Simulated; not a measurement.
# C3H8Si2: what the fields show

Input

```
crystal:
  periodic: [false, false, false]
  atoms:
    - { symbol: C, position_ang: [-2.308, 1.7968, -0.2703] }
    - { symbol: C, position_ang: [-1.2901, 1.3, -0.2034] }
    - { symbol: Si, position_ang: [0.3557, 0.4689, -0.0858] }
    - { symbol: C, position_ang: [0.8503, -0.004, 1.6721] }
    - { symbol: Si, position_ang: [0.4099, -1.4471, -1.4019] }
    - { symbol: H, position_ang: [-3.3055, 2.3388, -0.3541] }
    - { symbol: H, position_ang: [-0.52239, 2.00427, -0.52391] }
    - { symbol: H, position_ang: [0.8279, 0.881, 2.3218] }
    - { symbol: H, position_ang: [1.7615, -0.477, 1.7896] }
    - { symbol: H, position_ang: [0.0343, -0.7108, 2.0968] }
    - { symbol: H, position_ang: [0.1289, -1.1128, -2.7899] }
    - { symbol: H, position_ang: [-0.5989, -2.401, -0.8952] }
    - { symbol: H, position_ang: [1.6893, -2.0754, -1.3137] }
basis:
  gaussian: { orbitals: def2-SVP }
hamiltonian:
  xc: b3lyp
relax:
  f_tol: 0.02
  max_steps: 50
output:
  orbitals: {}
```

Command:

```sh
dft run input.yaml --threads 2 --pin off --max-ram 3072MiB --backend cpu --events-out ev --progress --plain --runs-dir out
```

The fields are those of the run's last geometry, not of the input's.

Method: RKS B3LYP/def2-SVP.

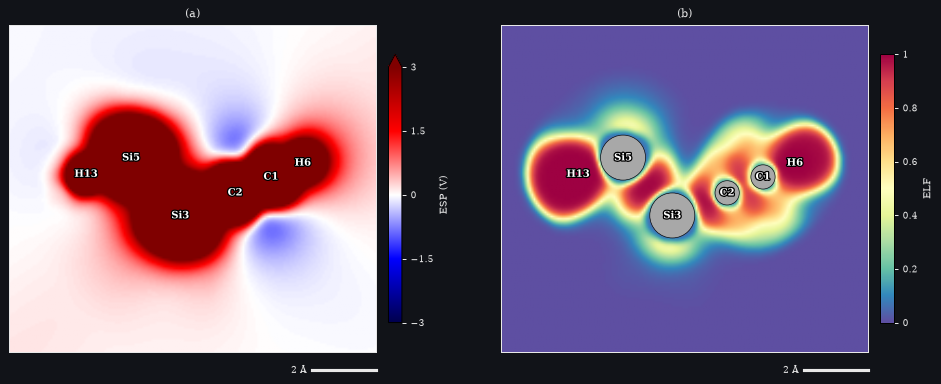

Figure 1. (a) electrostatic potential; (b) electron localisation function on the plane of atoms C2, Si3 and Si5. Grey discs cover the atomic cores in the ELF map.

Read the bonding off the picture.

Answer.
- The plane passes through C, Si and H nuclei.
- C–C (1.22 Å): the ELF peaks at about 0.85 between the atoms; a short, multiple covalent bond.
- C–Si (1.85 Å): the ELF peaks at about 0.95 between the atoms; a shared electron pair.
- Si–Si (2.36 Å): the ELF peaks at about 1 between the atoms; a covalent bond.
- C–H (1.08 Å): the ELF climbs to about 1 towards the hydrogen, as it does in any bond to H (an ordinary covalent bond to hydrogen).
- Si–H (1.50 Å): the ELF climbs to about 1 towards the hydrogen.
- In this plane, outside the dense part of the molecule, the potential is most negative (−0.8 V) near C2.

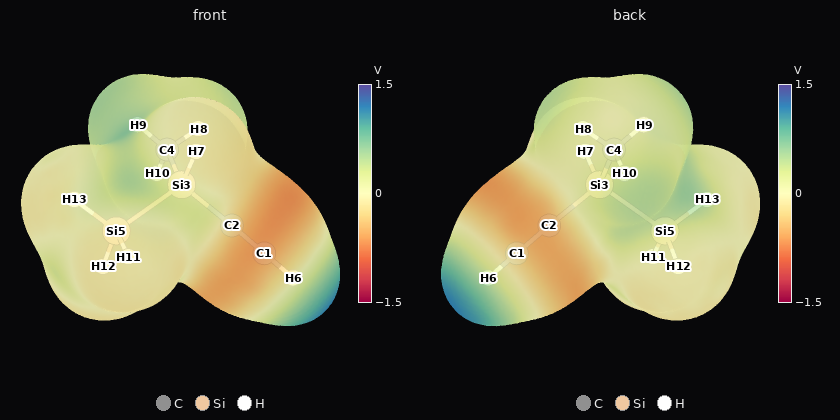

Figure 2. The electrostatic potential painted on the density surface at 0.001 e/bohr³, seen from the front and from behind; the colour scale runs from red (negative) to blue (positive).

Describe the electrostatic potential map.

Answer. The most negative region (about −0.7 V) lies over C1 and C2, the most positive (about +1.2 V) over H6.

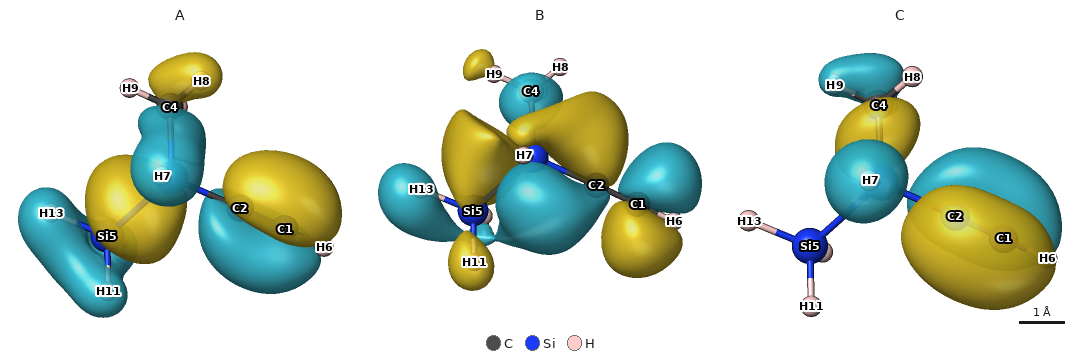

Figure 3. Three frontier orbitals at ±0.06 Å⁻³ᐟ² (yellow and cyan are the two phases), in no order.

Order the three orbitals by energy and name them.

Answer. C is the HOMO−1 (−7.77 eV). Its weight (Hirshfeld) is mainly on C1 (about 40 %) and C2 (about 40 %); π-bonding across C1–C2. A is the HOMO (−7.37 eV). By Hirshfeld shares it lies mainly on C1 (about 25 %), C2 (about 20 %), Si5 (about 20 %) and Si3 (about 15 %). B is the LUMO (−0.25 eV). By Hirshfeld shares it lies mainly on C1 (about 25 %), Si3 (about 20 %), C2 (about 20 %), Si5 (about 15 %) and C4 (about 5 %).

What is the HOMO–LUMO gap?

Answer. 7.12 eV between the orbital energies.

Timing: the B3LYP/def2-SVP relaxation behind this (13 atoms in its input) took 44 s of wall time on 2 threads of Intel Xeon Platinum 8488C (Sapphire Rapids), with a peak memory of 0.29 GiB. The host was shared, so the time is rough. The program was a development build.
